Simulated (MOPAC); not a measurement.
# PM6-D3H4 run of C3H4F2 (SMILES F/C=C\CF)

What is the adiabatic ionisation energy of C3H4F2 at PM6-D3H4? 

The calculation is run with MOPAC 23.2.5.

7 further runs of the same task are left out: 7 set aside as unsound or not needed.

## (1) Starting point

The species is C3H4F2 (9 atoms), meant as a singlet with charge 0. As SMILES, `F/C=C\CF`. All atoms were displaced at random from a relaxed shape. The run starts from this shape.

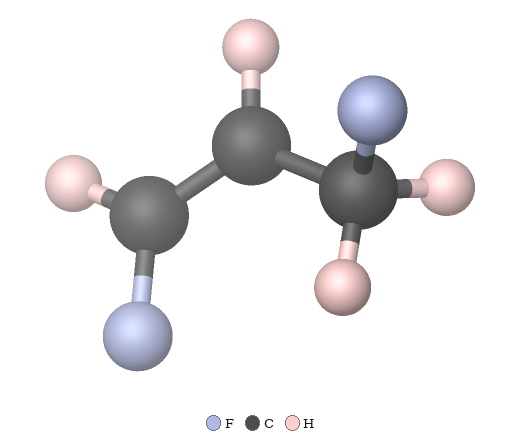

The structure, seen from a chosen angle (fluorine light blue, carbon dark grey, hydrogen pink).

## (2) A structure relaxation at PM6-D3H4

Contents of calc.mop:

```
PM6-D3H4 CYCLES=300 DISP MULLIK GNORM=0.02 GRADIENTS THREADS=1 AUX(PRECISION=6)
C3H4F2

F     -1.777039 +1     0.695248 +1    -0.767736 +1
C     -0.770171 +1    -0.076450 +1    -1.160939 +1
C      0.261888 +1    -0.362676 +1    -0.345470 +1
C      0.439414 +1     0.157736 +1     1.026970 +1
F      1.664202 +1     0.830722 +1     1.125919 +1
H     -0.895678 +1    -0.460460 +1    -2.138003 +1
H      1.043018 +1    -0.993587 +1    -0.771898 +1
H      0.436226 +1    -0.680633 +1     1.737616 +1
H     -0.366161 +1     0.851254 +1     1.292597 +1
```

On the command line:

```bash
mopac calc.mop
```

calc.out:

```text
MOPAC v23.2.5
PM6-D3H4 CALCULATION RESULTS
[...]
 *  GNORM      - EXIT WHEN GRADIENT NORM DROPS BELOW 0.020
[...]
           Empirical Formula: C3 H4 F2  =     9 atoms
      MOLECULAR POINT GROUP   :   C1
[...]
 CYCLE:     1 TIME:   0.008 TIME LEFT:  2.00D  GRAD.:    62.142 HEAT: -81.57165
[...]
 CYCLE:    71 TIME:   0.000 TIME LEFT:  2.00D  GRAD.:     0.013 HEAT: -84.78741
[...]
     SCF FIELD WAS ACHIEVED
[...]
                              SUM =        -84.78741 KCAL/MOL = FINAL HEAT OF FORMATION
          TOTAL ENERGY            =      -1363.52823 EV
          ELECTRONIC ENERGY       =      -3566.39854 EV
          CORE-CORE REPULSION     =       2202.87030 EV
          COSMO AREA              =        106.30 SQUARE ANGSTROMS
          COSMO VOLUME            =         90.37 CUBIC ANGSTROMS
          GRADIENT NORM           =          0.01304          =       0.00435 PER ATOM
          IONIZATION POTENTIAL    =         10.597748 EV
          HOMO LUMO ENERGIES (EV) =        -10.598  0.408
          NO. OF FILLED LEVELS    =         15
          MOLECULAR WEIGHT        =         78.0614         POINT GROUP:  Cs
[...]
                             CARTESIAN COORDINATES
   1    F       -1.932854950     0.339878068    -0.648083310
   2    C       -0.790515762    -0.111178167    -1.181118703
   3    C        0.339443477    -0.072999465    -0.474775252
   4    C        0.441879835     0.453692506     0.921716636
   5    F        1.742270935     0.343645752     1.352636110
   6    H       -0.942208237    -0.475489579    -2.191138672
   7    H        1.271776178    -0.443553284    -0.915842554
   8    H       -0.172009793    -0.150369326     1.633877448
   9    H        0.191385055     1.541782645     0.968993785
           Empirical Formula: C3 H4 F2  =     9 atoms
      MOLECULAR POINT GROUP   :   Cs
[...]
              NET ATOMIC CHARGES AND DIPOLE CONTRIBUTIONS
  ATOM NO.   TYPE          CHARGE      No. of ELECS.   s-Pop       p-Pop
    1          F          -0.160045        7.1600     1.96911     5.19093
    2          C           0.026080        3.9739     1.13883     2.83509
    3          C          -0.267950        4.2679     1.11945     3.14850
    4          C          -0.046993        4.0470     1.11834     2.92865
    5          F          -0.191518        7.1915     1.97275     5.21877
    6          H           0.158326        0.8417     0.84167
    7          H           0.186267        0.8137     0.81373
    8          H           0.147925        0.8521     0.85208
    9          H           0.147908        0.8521     0.85209
 DIPOLE           X         Y         Z       TOTAL
 POINT-CHG.    -0.317    -0.370    -1.127     1.228
 HYBRID        -0.039     0.054     0.118     0.136
 SUM           -0.357    -0.316    -1.009     1.116
[...]
 * JOB ENDED NORMALLY *
[...]
```

Run time: 0.18 s. Hardware: 1 thread of Arm Neoverse N1, shared host.

The path in brief:

```tsv
step	energy from the first frame kept (eV)	largest force (eV/Å)
0	0.0000	1.3217
3	-0.0770	0.5218
6	-0.0918	0.6342
9	-0.0985	0.0616
12	-0.0990	0.0273
15	-0.1000	0.0947
18	-0.1019	0.0910
21	-0.1060	0.1220
24	-0.1167	0.1292
27	-0.1182	0.0505
30	-0.1204	0.0347
33	-0.1238	0.2702
36	-0.1322	0.0841
39	-0.1369	0.0984
42	-0.1383	0.0410
45	-0.1391	0.0431
48	-0.1394	0.0116
51	-0.1394	0.0164
54	-0.1394	0.0037
57	-0.1394	0.0016
60	-0.1394	0.0010
63	-0.1394	0.0008
66	-0.1395	0.0016
69	-0.1394	0.0006
70	-0.1394	0.0003
```

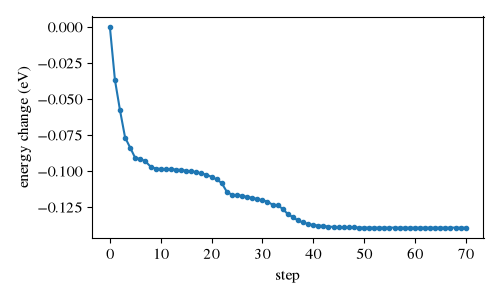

Energy along the run.

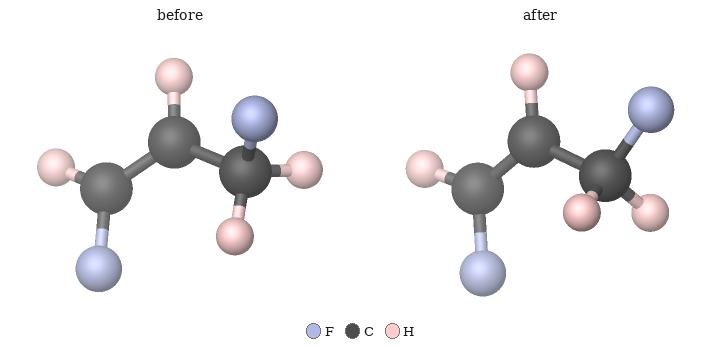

Before and after, at one scale.

After the run. Bond lengths: F1–C2 1.339 Å, C2–C3 1.333 Å, C3–C4 1.496 Å, C4–F5 1.374 Å, C2–H6 1.084 Å, C3–H7 1.096 Å, C4–H8 1.118 Å, C4–H9 1.118 Å. Some angles: F1–C2–C3 120.2°, C2–C3–C4 124.2°, C3–C4–F5 109.2°, F1–C2–H6 111.4°, C3–C2–H6 128.4°, C2–C3–H7 119.9°, C4–C3–H7 115.9°, C3–C4–H8 111.5°, C3–C4–H9 111.5°, F5–C4–H8 106.1°.

## (3) The doublet cation: a geometry optimisation at PM6-D3H4

Contents of input.mop:

```
PM6-D3H4 DISP CHARGE=1 CYCLES=300 GNORM=0.05 AUX(PRECISION=9) THREADS=1
C3H4F2 optimise

F     -1.932855 +1     0.339878 +1    -0.648083 +1
C     -0.790516 +1    -0.111178 +1    -1.181119 +1
C      0.339443 +1    -0.072999 +1    -0.474775 +1
C      0.441880 +1     0.453693 +1     0.921717 +1
F      1.742271 +1     0.343646 +1     1.352636 +1
H     -0.942208 +1    -0.475490 +1    -2.191139 +1
H      1.271776 +1    -0.443553 +1    -0.915843 +1
H     -0.172010 +1    -0.150369 +1     1.633877 +1
H      0.191385 +1     1.541783 +1     0.968994 +1
```

On the command line:

```bash
mopac input.mop
```

input.out:

```text
MOPAC v23.2.5
PM6-D3H4 CALCULATION RESULTS
[...]
 *  GNORM      - EXIT WHEN GRADIENT NORM DROPS BELOW 0.050
[...]
           Empirical Formula: C3 H4 F2  =     9 atoms
      MOLECULAR POINT GROUP   :   Cs
[...]
 CYCLE:     1 TIME:   0.008 TIME LEFT:  2.00D  GRAD.:   193.451 HEAT:  151.2004
[...]
 CYCLE:    21 TIME:   0.004 TIME LEFT:  2.00D  GRAD.:     0.048 HEAT:  144.0894
[...]
     SCF FIELD WAS ACHIEVED
[...]
                              SUM =        144.08943 KCAL/MOL = FINAL HEAT OF FORMATION
          TOTAL ENERGY            =      -1353.60716 EV
          ELECTRONIC ENERGY       =      -3546.46760 EV
          CORE-CORE REPULSION     =       2192.86043 EV
          COSMO AREA              =        106.92 SQUARE ANGSTROMS
          COSMO VOLUME            =         90.96 CUBIC ANGSTROMS
          GRADIENT NORM           =          0.04816          =       0.01605 PER ATOM
          IONIZATION POTENTIAL    =         17.227163 EV
          ALPHA SOMO LUMO (EV)    =        -17.227 -7.560
          BETA  SOMO LUMO (EV)    =        -18.884 -9.216
          NO. OF ALPHA ELECTRONS  =         15
          NO. OF BETA  ELECTRONS  =         14
          MOLECULAR WEIGHT        =         78.0614         POINT GROUP:  Cs
[...]
                             CARTESIAN COORDINATES
   1    F       -1.935024370     0.335500551    -0.659339980
   2    C       -0.841358849    -0.106068710    -1.197072863
   3    C        0.365460100    -0.067451168    -0.444859305
   4    C        0.467035740     0.444866612     0.913045802
   5    F        1.751154258     0.346322762     1.363293073
   6    H       -0.951762023    -0.487164668    -2.232408084
   7    H        1.291886659    -0.457221159    -0.934309810
   8    H       -0.190539742    -0.128372759     1.652826293
   9    H        0.169069940     1.546193449     0.994121468
           Empirical Formula: C3 H4 F2  =     9 atoms
      MOLECULAR POINT GROUP   :   Cs
[...]
              NET ATOMIC CHARGES AND DIPOLE CONTRIBUTIONS
  ATOM NO.   TYPE          CHARGE      No. of ELECS.   s-Pop       p-Pop
    1          F          -0.006300        7.0063     1.96748     5.03882
    2          C           0.236238        3.7638     1.21753     2.54623
    3          C           0.061612        3.9384     1.18899     2.74940
    4          C          -0.204506        4.2045     1.13282     3.07168
    5          F          -0.053968        7.0540     1.97517     5.07879
    6          H           0.232065        0.7679     0.76793
    7          H           0.236624        0.7634     0.76338
    8          H           0.249092        0.7509     0.75091
    9          H           0.249142        0.7509     0.75086
 DIPOLE           X         Y         Z       TOTAL
 POINT-CHG.    -1.117    -1.070    -3.355     3.695
 HYBRID        -0.133     0.055     0.071     0.161
 SUM           -1.251    -1.015    -3.284     3.658
[...]
                    (S**2)  =    0.751982
[...]
 * JOB ENDED NORMALLY *
[...]
```

Wall time 0.12 s (1 thread of Arm Neoverse N1, shared host).

Steps, from the record of the run:

```tsv
step	energy from the first frame kept (eV)	largest force (eV/Å)
0	0.0000	5.8706
1	-0.2143	2.7093
2	-0.2848	1.1986
3	-0.2913	1.2648
4	-0.3042	0.4084
5	-0.3064	0.1748
6	-0.3071	0.1284
7	-0.3079	0.1095
8	-0.3082	0.0342
9	-0.3083	0.0452
10	-0.3083	0.0139
11	-0.3083	0.0089
12	-0.3084	0.0074
13	-0.3084	0.0063
14	-0.3084	0.0039
15	-0.3084	0.0042
16	-0.3084	0.0026
17	-0.3084	0.0021
18	-0.3084	0.0018
19	-0.3084	0.0013
20	-0.3084	0.0012
```

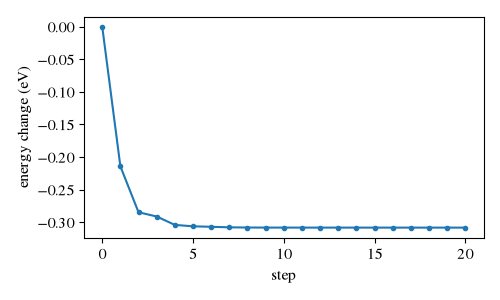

Energy along the run.

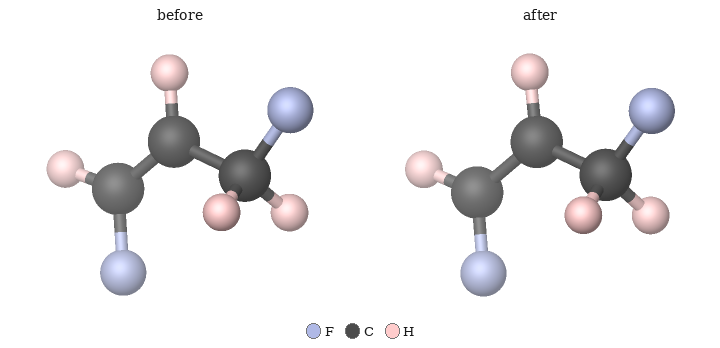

Before and after, at one scale.

After the run. Bond lengths: F1–C2 1.296 Å, C2–C3 1.423 Å, C3–C4 1.455 Å, C4–F5 1.364 Å, C2–H6 1.109 Å, C3–H7 1.118 Å, C4–H8 1.144 Å, C4–H9 1.144 Å. Some angles: F1–C2–C3 119.2°, C2–C3–C4 124.2°, C3–C4–F5 110.4°, F1–C2–H6 114.9°, C3–C2–H6 126.0°, C2–C3–H7 117.5°, C4–C3–H7 118.3°, C3–C4–H8 112.8°, C3–C4–H9 112.8°, F5–C4–H8 106.9°.

## (4) Summary of results

Level: PM6-D3H4.

```
                                                               quantity           value
                               run 1, PM6-D3H4: total energy at the end    -50.10874 Eh
                                         run 1, PM6-D3H4: dipole moment          1.12 D
                                           run 1, PM6-D3H4: HOMO energy       -10.60 eV
                                           run 1, PM6-D3H4: LUMO energy         0.41 eV
                                         run 1, PM6-D3H4: HOMO–LUMO gap        11.01 eV
                                     run 1, PM6-D3H4: dispersion energy    -2.37 kJ/mol
                                     run 1, PM6-D3H4: heat of formation  -84.8 kcal/mol
                                doublet cation: total energy at the end    -49.74415 Eh
                             doublet cation: HOMO energy (over α and β)       -17.23 eV
                             doublet cation: LUMO energy (over α and β)        -9.22 eV
                                      doublet cation: dispersion energy    -2.40 kJ/mol
                                      doublet cation: heat of formation  144.1 kcal/mol
                                                   doublet cation: ⟨S²⟩           0.752
adiabatic ionisation energy (to the doublet cation, no zero-point term)        9.925 eV
```

The adiabatic ionisation energy (to the doublet cation, no zero-point term) is 9.93 eV (958 kJ/mol). The optimisation (run 1, PM6-D3H4) took 70 steps and changed the energy by -0.139 eV. The optimisation (doublet cation) took 20 steps and changed the energy by -0.308 eV.
